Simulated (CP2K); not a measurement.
# SiNH4 (SMILES N[SiH2]) at PM6

What is the energy difference between two shapes of SiNH4 at PM6? 

The calculation is run with CP2K 2026.2.

2 further runs of the same task are left out: 2 set aside as unsound or not needed.

**1. The system as given**

SiNH4 has 6 atoms, charge 0, and is taken as a doublet. As SMILES, `N[SiH2]`. The coordinates come from a PBE0-D4/def2-TZVP relaxation. This is one conformer, not always the lowest.

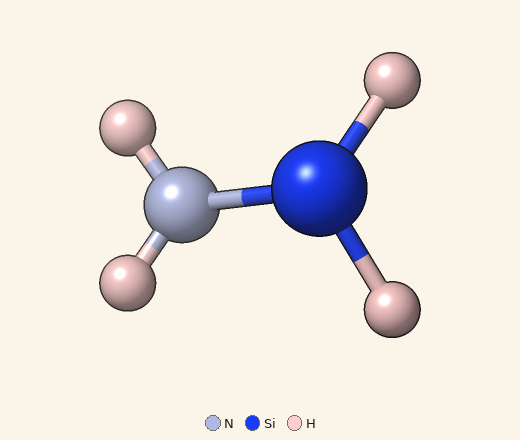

The structure, seen from a chosen angle (nitrogen light blue, silicon blue, hydrogen pink).

**2. Energy and gradient at PM6**

Input file run.inp:

```
&GLOBAL
 PROJECT_NAME run
 RUN_TYPE ENERGY_FORCE
 PRINT_LEVEL MEDIUM
&END
&FORCE_EVAL
 METHOD QUICKSTEP
 &DFT
  MULTIPLICITY 2
  SPIN_POLARIZED T
  &QS
   METHOD PM6
   EPS_DEFAULT 1.0E-10
   &SE
    &COULOMB
     CUTOFF [angstrom] 50
     RC_RANGE [angstrom] 0
    &END
    &EXCHANGE
     CUTOFF [angstrom] 50
     RC_RANGE [angstrom] 0
    &END
   &END
  &END
  &POISSON
   PERIODIC NONE
   POISSON_SOLVER ANALYTIC
  &END
  &SCF
   SCF_GUESS ATOMIC
   EPS_SCF 1.0E-07
   MAX_SCF 50
   &OT
    MINIMIZER DIIS
    PRECONDITIONER FULL_ALL
   &END
   &OUTER_SCF
    EPS_SCF 1.0E-07
    MAX_SCF 8
   &END
  &END
  &PRINT
   &MOMENTS
    PERIODIC F
    REFERENCE COM
    MAX_MOMENT 1
   &END
   &MO_CUBES
    NLUMO 3
    NHOMO -1
    WRITE_CUBE F
   &END
   &HIRSHFELD OFF
   &END
  &END
 &END
 &SUBSYS
  &CELL
   ABC 11.6 13 12
   PERIODIC NONE
  &END
  &COORD
   N     -0.062300    -0.863500     0.020900
   Si     0.307400     0.815300     0.161600
   H      0.565000    -1.475900    -0.476400
   H     -0.503600    -1.346500     0.787600
   H      0.657400     1.307800    -1.204100
   H     -0.921600     1.498900     0.664300
  &END
  &TOPOLOGY
   &CENTER_COORDINATES
   &END
  &END
 &END
 &PRINT
  &FORCES ON
  &END
 &END
&END
```

Launch:

```sh
$ OMP_NUM_THREADS=1 cp2k.psmp -i run.inp > run.out 2>&1
```

Output:

```text
CP2K| version string:                                       CP2K version 2026.2
[...]
 GLOBAL| Method name                                                        CP2K
[...]
 GLOBAL| Run type                                                   ENERGY_FORCE
[...]
                             - Atoms:                                          6
[...]
                             - Spherical basis functions:                     17
[...]
 Number of electrons:                                                          7
[...]
     1 OT DIIS     0.15E+00    0.0     0.22316636        -8.4368912880 -8.44E+00
[...]
    23 OT DIIS     0.15E+00    0.0     0.00000006       -11.2291480590 -2.50E-12
  *** SCF run converged in    23 steps ***
  Core-core repulsion energy [eV]:                            400.20860681262718
  Core Hamiltonian energy [eV]:                              -481.07976931136778
  Two-electron integral energy [eV]:                         -449.37899143118329
  Electronic energy [eV]:                                    -705.76926502695949
  Total energy [eV]:                                         -305.56065821433225
  Atomic reference energy [eV]:                               307.00534779721335
  Heat of formation [kcal/mol]:                                33.31533586784276
[...]
 SE_DIPOLE| Moment [Debye]         -0.30616756       1.27354494      -0.38924995
 SE_DIPOLE| Derivative [a.u.]       0.00000000       0.00000000       0.00000000
 *** WARNING in qs_scf_post_se.F:140 :: Printing of MO cube files not ***
 *** implemented for Semi-Empirical method.                           ***
 ENERGY| Total FORCE_EVAL ( QS ) energy [hartree]            -11.229148058955644
 FORCES| Atomic forces [hartree/bohr]
 FORCES|   Atom     x               y               z               |f|
 FORCES|      1  1.06996979E-02 -4.97753180E-03  9.55911969E-03   1.51867089E-02
 FORCES|      2 -1.15639491E-02  1.55237045E-02 -1.13340267E-02   2.24314618E-02
 FORCES|      3 -3.51444327E-03 -7.28082866E-03 -2.87945914E-03   8.58213624E-03
 FORCES|      4 -4.15237267E-03 -7.20176667E-03 -2.12431806E-03   8.58023130E-03
 FORCES|      5  2.65661879E-03  2.16780508E-03  5.28576736E-03   6.30050306E-03
 FORCES|      6  5.87444830E-03  1.76861758E-03  1.49291680E-03   6.31394897E-03
 FORCES| Sum    -1.38777878E-17  0.00000000E+00 -9.71445147E-17
 FORCES| Total atomic force                                       9.81307787E-17
[...]
```

Run time: 1 s. Hardware: 1 thread of Arm Neoverse V2, shared host.

**3. The distorted shape, same level**

Input file calc.inp:

```
&GLOBAL
  PROJECT calc
  RUN_TYPE ENERGY_FORCE
  PRINT_LEVEL MEDIUM
&END GLOBAL

&FORCE_EVAL
  METHOD QS
  &DFT
    MULTIPLICITY 2
    SPIN_POLARIZED T
    &QS
      METHOD PM6
      EPS_DEFAULT 1.0E-10
      &SE
        &COULOMB
          CUTOFF [angstrom] 50
          RC_RANGE [angstrom] 0
        &END COULOMB
        &EXCHANGE
          CUTOFF [angstrom] 50
          RC_RANGE [angstrom] 0
        &END EXCHANGE
      &END SE
    &END QS
    ! cluster boundary conditions
    &POISSON
      PERIODIC NONE
      POISSON_SOLVER ANALYTIC
    &END POISSON
    &SCF
      SCF_GUESS ATOMIC
      EPS_SCF 1.0E-07
      MAX_SCF 50
      &OT
        MINIMIZER DIIS
        PRECONDITIONER FULL_ALL
      &END OT
      &OUTER_SCF
        EPS_SCF 1.0E-07
        MAX_SCF 8
      &END OUTER_SCF
    &END SCF
    &PRINT
      &MOMENTS
        PERIODIC F
        REFERENCE COM
        MAX_MOMENT 1
      &END MOMENTS
      &MO_CUBES
        NLUMO 3
        NHOMO -1
        WRITE_CUBE F
      &END MO_CUBES
      &HIRSHFELD OFF
      &END HIRSHFELD
    &END PRINT
  &END DFT
  &SUBSYS
    ! vacuum box
    &CELL
      ABC 11.6 13 12
      PERIODIC NONE
    &END CELL
    &COORD
      N     -0.052450    -0.879308     0.042033
      Si     0.341409     0.863747     0.165555
      H      0.584647    -1.451805    -0.442456
      H     -0.502994    -1.359118     0.783914
      H      0.671250     1.325385    -1.192632
      H     -0.931162     1.498549     0.680073
    &END COORD
    &TOPOLOGY
      &CENTER_COORDINATES
      &END CENTER_COORDINATES
    &END TOPOLOGY
  &END SUBSYS
  ! extra output
  &PRINT
    &FORCES ON
    &END FORCES
  &END PRINT
&END FORCE_EVAL
```

Launch:

```sh
$ OMP_NUM_THREADS=1 cp2k.psmp -i calc.inp > calc.out 2>&1
```

Output:

```text
CP2K| version string:                                       CP2K version 2026.2
[...]
 GLOBAL| Method name                                                        CP2K
[...]
 GLOBAL| Run type                                                   ENERGY_FORCE
[...]
                             - Atoms:                                          6
[...]
                             - Spherical basis functions:                     17
[...]
 Number of electrons:                                                          7
[...]
     1 OT DIIS     0.15E+00    0.0     0.22168400        -8.4572228647 -8.46E+00
[...]
    23 OT DIIS     0.15E+00    0.0     0.00000007       -11.2273849501 -2.03E-12
  *** SCF run converged in    23 steps ***
  Core-core repulsion energy [eV]:                            398.16764579005593
  Core Hamiltonian energy [eV]:                              -480.79065836466083
  Two-electron integral energy [eV]:                         -445.77933801442151
  Electronic energy [eV]:                                    -703.68032737187150
  Total energy [eV]:                                         -305.51268158181563
  Atomic reference energy [eV]:                               307.00534779721335
  Heat of formation [kcal/mol]:                                34.42170338446319
[...]
 SE_DIPOLE| Moment [Debye]         -0.40731532       0.90796905      -0.38611179
 SE_DIPOLE| Derivative [a.u.]       0.00000000       0.00000000       0.00000000
 *** WARNING in qs_scf_post_se.F:140 :: Printing of MO cube files not ***
 *** implemented for Semi-Empirical method.                           ***
 ENERGY| Total FORCE_EVAL ( QS ) energy [hartree]            -11.227384950075761
 FORCES| Atomic forces [hartree/bohr]
 FORCES|   Atom     x               y               z               |f|
 FORCES|      1  1.22751575E-02  3.57084880E-02  8.28048700E-03   3.86567209E-02
 FORCES|      2 -2.46672335E-02 -1.61383439E-02 -2.21399018E-03   2.95604517E-02
 FORCES|      3  4.04390983E-03 -1.56765093E-02 -7.31466327E-03   1.77654285E-02
 FORCES|      4 -5.54421320E-03 -8.86740119E-03  3.09841959E-03   1.09073053E-02
 FORCES|      5  3.79798339E-03  4.02151559E-03 -1.28913153E-03   5.67971175E-03
 FORCES|      6  1.00943960E-02  9.52250870E-04 -5.61121612E-04   1.01547264E-02
 FORCES| Sum    -2.77555756E-17 -1.11022302E-16  8.32667268E-17
 FORCES| Total atomic force                                       1.41526222E-16
[...]
```

It took 1.1 s on 1 thread of Arm Neoverse V2, shared host.

**4. What came out**

Level: PM6.

| quantity | value |
| --- | --- |
| first shape: total energy | -11.22915 Eh |
| first shape: dipole moment | 1.37 D |
| first shape: heat of formation at this unrelaxed shape | 33.3 kcal/mol |
| first shape: largest force on an atom | 1.153 eV/Å |
| distorted shape: total energy | -11.22738 Eh |
| distorted shape: dipole moment | 1.07 D |
| distorted shape: heat of formation at this unrelaxed shape | 34.4 kcal/mol |
| distorted shape: largest force on an atom | 1.988 eV/Å |
| energy change with the atoms displaced | 0.048 eV |

With the atoms displaced the energy rises by 0.05 eV (1.1 kcal/mol). The first shape isn't relaxed at this level, so the change isn't measured from a minimum. The largest force (first shape) is 1.15 eV/Å: the shape isn't a stationary point for this species at this level.
